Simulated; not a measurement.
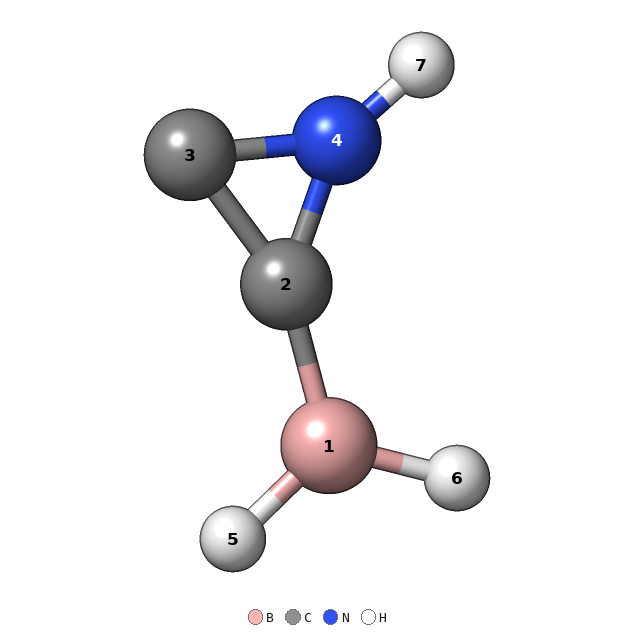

The atoms are numbered. Charge 0, doublet. The computed structure is the end point of a PBE-D4/def2-SVP optimisation. No frequency run is at hand to confirm it as a minimum.

Give these bond angles: C2–B1–H5, C2–B1–H6, H5–B1–H6, B1–C2–C3, B1–C2–N4, C3–C2–N4, C2–C3–N4, C2–N4–C3, C2–N4–H7, C3–N4–H7.

| angle | degrees |
| --- | --- |
| C2–B1–H5 | 118.4 |
| C2–B1–H6 | 119.6 |
| H5–B1–H6 | 122.0 |
| B1–C2–C3 | 158.1 |
| B1–C2–N4 | 145.4 |
| C3–C2–N4 | 56.5 |
| C2–C3–N4 | 57.9 |
| C2–N4–C3 | 65.5 |
| C2–N4–H7 | 150.4 |
| C3–N4–H7 | 144.1 |

Run time: the calculation behind this (7 atoms in its input) took 15 s (wall time) on 2 threads of Arm Neoverse V2. The host was shared with other jobs. The program was a development build.
